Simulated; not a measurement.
# Ts: atomic calculation

- system: atomic tennessine (Ts) in the configuration [Rn] 5f14 6d9 7s2 7p5 7d1 (open shells shared over both j by 2j + 1).
- method: Dirac Kohn-Sham, PBE, spin-unpolarised, spherical densities, finite nucleus (the in-house radial solver)

**Results in brief**

```tsv
quantity	value
outcome	converged
total energy	−53525.3903 hartree
kinetic energy	80795.9590 hartree
electron–nucleus energy	−152230.2827 hartree
Hartree energy	18679.5288 hartree
exchange–correlation energy	−770.595408 hartree
radius at density 0.001 e/bohr³	4.91 bohr
SCF iterations	15
hardware	1 CPU thread, shared host
```

**The input**
```
Z 117
configuration [Rn] 5f14 6d9 7s2 7p5 7d1
relativity Dirac
functional pbe,pbe
spin unpolarised
j_filling average
nucleus finite rms 6.1289 fm
c 137.035999084
```

Energies in input and log are in hartree, lengths in bohr (the nuclear radius in fm).

**Output**
```
1s1/2   1   2.0000       -7945.56543544
2s1/2   1   2.0000       -1651.87449596
2p1/2   1   2.0000       -1618.50745370
2p3/2   1   4.0000       -1103.04847731
3s1/2   1   2.0000        -447.84913232
3p1/2   1   2.0000        -429.71219877
3p3/2   1   4.0000        -304.09215242
3d3/2   1   4.0000        -273.92271389
3d5/2   1   6.0000        -253.79316647
4s1/2   1   2.0000        -131.39465746
4p1/2   1   2.0000        -122.08346805
4p3/2   1   4.0000         -85.75497658
4d3/2   1   4.0000         -70.92172871
4d5/2   1   6.0000         -65.37071811
4f5/2   1   6.0000         -45.97882233
4f7/2   1   8.0000         -44.32192812
5s1/2   1   2.0000         -36.15335422
5p1/2   1   2.0000         -31.82602627
5p3/2   1   4.0000         -21.08400721
5d3/2   1   4.0000         -14.69076993
5d5/2   1   6.0000         -13.22396939
5f5/2   1   6.0000          -5.56837510
5f7/2   1   8.0000          -5.23188282
6s1/2   1   2.0000          -7.78503627
6p1/2   1   2.0000          -6.10378235
6p3/2   1   4.0000          -3.57528290
6d3/2   1   3.6000          -1.53452557
6d5/2   1   5.4000          -1.29610104
7s1/2   1   2.0000          -1.10171070
7p1/2   1   1.6667          -0.65583455
7p3/2   1   3.3333          -0.31509874
7d3/2   1   0.4000          -0.02679181
7d5/2   1   0.6000          -0.02231549
Etot -53525.39029431041
Ekin 80795.95899005281
Encl -152230.28271112376
Eh 18679.52883497165
Exc -770.5954082111141
err 1.4502593739216992e-08
it 15
```

**Orbitals**

| orbital | occupation | energy (eV) | ⟨r⟩ (bohr) | outer maximum (bohr) |
| --- | --- | --- | --- | --- |
| 1s | 2 | −216209.9 | 0.008990 | 0.00464 |
| 2s | 2 | −44949.8 | 0.03680 | 0.0316 |
| 2p1/2 | 2 | −44041.8 | 0.02801 | 0.0198 |
| 2p3/2 | 4 | −30015.5 | 0.04237 | 0.0328 |
| 3s | 2 | −12186.6 | 0.09839 | 0.0920 |
| 3p1/2 | 2 | −11693.1 | 0.09029 | 0.0829 |
| 3p3/2 | 4 | −8274.8 | 0.1159 | 0.108 |
| 3d3/2 | 4 | −7453.8 | 0.09851 | 0.0813 |
| 3d5/2 | 6 | −6906.1 | 0.1053 | 0.0872 |
| 4s | 2 | −3575.4 | 0.2113 | 0.204 |
| 4p1/2 | 2 | −3322.1 | 0.2060 | 0.198 |
| 4p3/2 | 4 | −2333.5 | 0.2522 | 0.243 |
| 4d3/2 | 4 | −1929.9 | 0.2430 | 0.229 |
| 4d5/2 | 6 | −1778.8 | 0.2548 | 0.240 |
| 4f5/2 | 6 | −1251.1 | 0.2337 | 0.195 |
| 4f7/2 | 8 | −1206.1 | 0.2392 | 0.200 |
| 5s | 2 | −983.783 | 0.4150 | 0.405 |
| 5p1/2 | 2 | −866.030 | 0.4191 | 0.406 |
| 5p3/2 | 4 | −573.725 | 0.5071 | 0.490 |
| 5d3/2 | 4 | −399.756 | 0.5306 | 0.502 |
| 5d5/2 | 6 | −359.843 | 0.5554 | 0.525 |
| 6s | 2 | −211.842 | 0.8241 | 0.786 |
| 6p1/2 | 2 | −166.092 | 0.8659 | 0.816 |
| 5f5/2 | 6 | −151.523 | 0.6195 | 0.551 |
| 5f7/2 | 8 | −142.367 | 0.6338 | 0.563 |
| 6p3/2 | 4 | −97.288 | 1.076 | 1.00 |
| 6d3/2 | 3.6 | −41.757 | 1.289 | 1.14 |
| 6d5/2 | 5.4 | −35.269 | 1.369 | 1.20 |
| 7s | 2 | −29.979 | 1.834 | 1.66 |
| 7p1/2 | 1.667 | −17.846 | 2.100 | 1.85 |
| 7p3/2 | 3.333 | −8.574 | 2.836 | 2.43 |
| 7d3/2 | 0.4 | −0.729 | 6.971 | 4.61 |
| 7d5/2 | 0.6 | −0.607 | 7.849 | 5.48 |

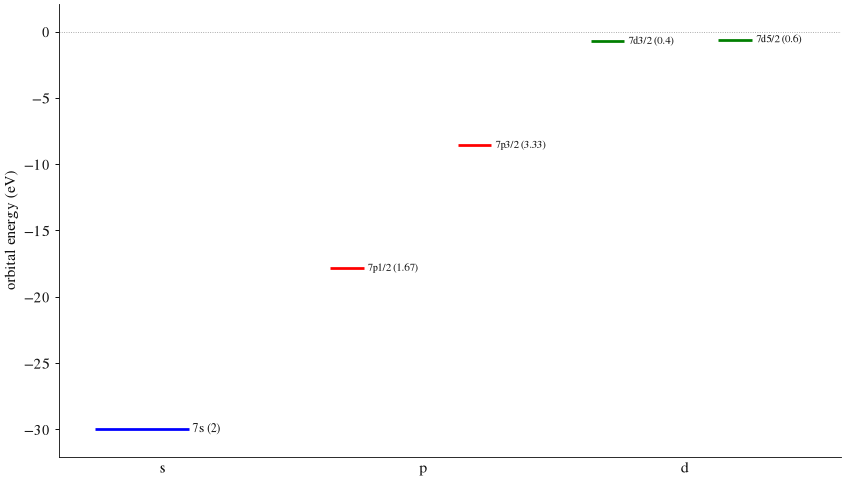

*The outer levels are drawn by angular momentum (occupations in brackets, the lower j at the left of each column).*

The highest occupied level is 7d5/2 at −0.607 eV. From the top down the occupied levels run 7d5/2 (−0.607 eV), 7d3/2 (−0.729 eV), 7p3/2 (−8.57 eV), 7p1/2 (−17.8 eV), 7s (−30.0 eV). Spin-orbit splittings: 7d 0.122 eV, 7p 9.27 eV. The open 6d shell lies under a filled one.

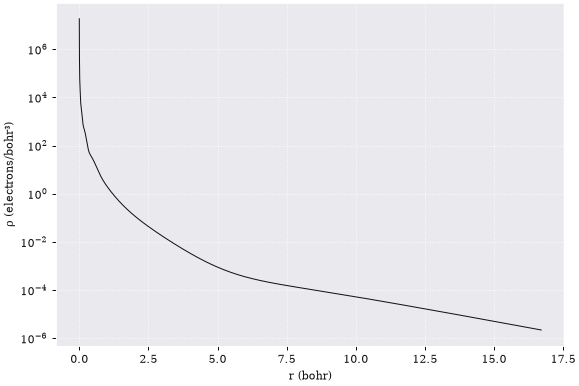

*The electron density ρ(r) on a logarithmic scale.*

The density falls from 1.9×10⁷ electrons/bohr³ at the inner end (r = 0.00043 bohr) to 0.001 at r = 4.91 bohr, a common measure of the size of an atom or ion. The highest occupied orbital, 7d5/2 (⟨r⟩ = 7.85 bohr, −0.607 eV), is also the most diffuse and sets the fall-off far out: over the last part drawn ln ρ falls by 0.48 per bohr, against 2√(−2ε) = 0.42 for the pure exponential. The steps in the slope mark the shells; the radial density has its minima at 0.013, 0.050, 0.14 and 0.38 bohr.

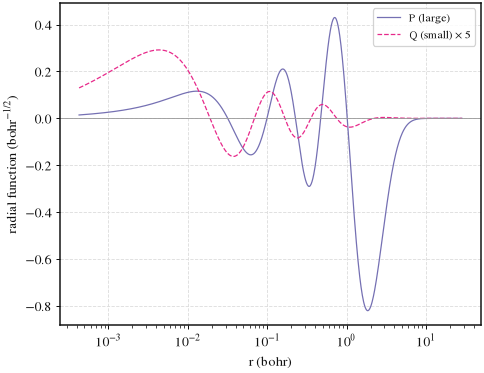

*The large and small radial components of one occupied spinor.*

It is 7p1/2. The spinor has κ = 1: the large component has l = 1 and 5 radial nodes (r = 0.0319, 0.0995, 0.227, 0.472 and 1.02 bohr), the small one has l = 0. The small component carries 0.016 % of the norm; ⟨r⟩ = 2.10 bohr and the eigenvalue is −17.8 eV. The nodes of P give n − l − 1 and its extent picks the shell; Q has as many nodes as P for κ < 0 and one more for κ > 0.

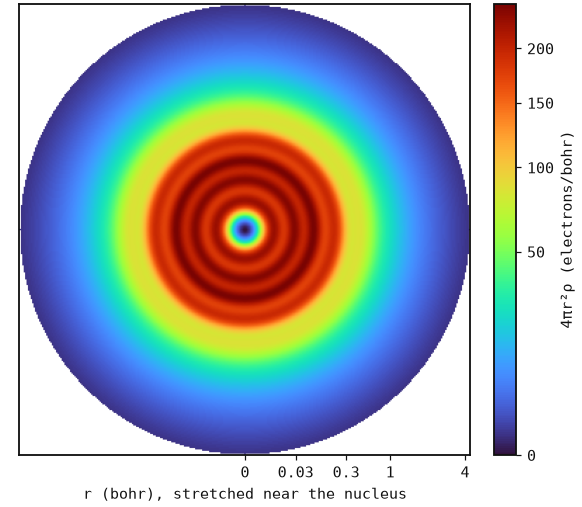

*The radial density 4πr²ρ as a disc about the nucleus, with the radius drawn as r to the power 0.3.*

There are 5 maxima, at r = 0.00485, 0.0282, 0.0831, 0.195 and 0.449 bohr, parted by minima at 0.0126, 0.0498, 0.143 and 0.383 bohr, inside which lie 2.3, 10.4, 30.3 and 63.9 electrons. The outermost maximum rises little above the minimum before it. The configuration has 7 principal shells, so not every shell has a maximum of its own.

Timing: the run behind this took 0.26 s (wall time) on one thread (processor not recorded).
